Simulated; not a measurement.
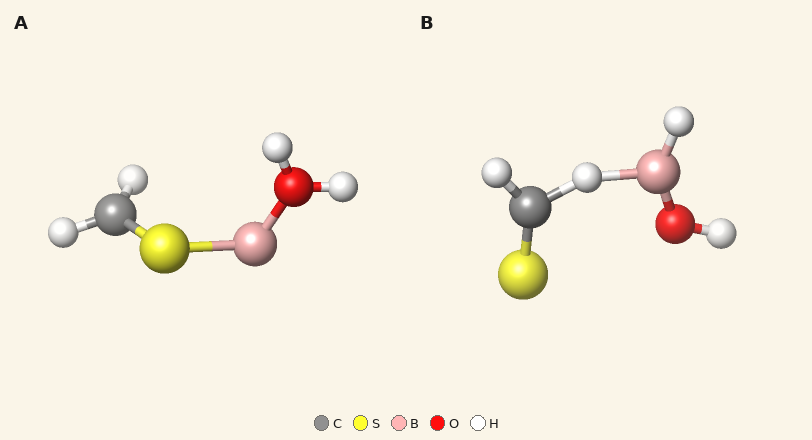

2 stationary structures of one formula. The species has charge +1 and is a spin singlet. Geometries: PBE0-D4/def2-TZVP. Electronic energies: RHF-CCSD(T) (frozen core)/def2-TZVPP, without zero-point energy. No frequency run is at hand to confirm each as a minimum. Each is one conformer, not always the lowest.

> Which structure is the most stable?

B is lowest (Cs); A lies 40.2 kcal/mol above it (C1).

Of two timed runs behind this (CCSD(T)/def2-TZVPP; inputs of 8 atoms), the shorter took 40 s of wall time and the longer 48 s, on 2 threads of Arm Neoverse V2. The hosts were shared, so the times are rough. The program was a development build.
